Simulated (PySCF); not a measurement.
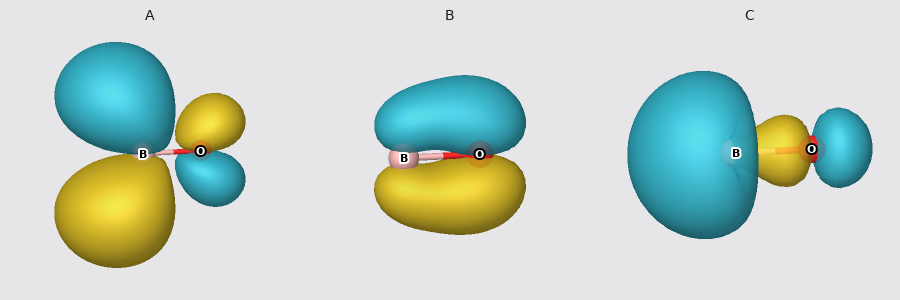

*BO (doublet). Three frontier α-spin orbitals, each drawn at the value that holds 80 % of its norm (yellow and cyan are the two phases), in no order; of a degenerate pair one member is drawn.*

All numbers below come from PBE0/def2-TZVPPD, non-relativistic Hamiltonian with scalar-relativistic core potentials where named, at a bond length of 1.203 Å in PySCF.

> Name the orbitals and rank them from lowest to highest energy.

Orbital B: π, occupied in this spin, −10.66 eV; mainly on O (75 %).
Orbital C: σ, occupied in this spin, −9.91 eV; mainly on B (80 %).
Orbital A: π, empty in this spin, −0.60 eV; mainly on B (75 %).
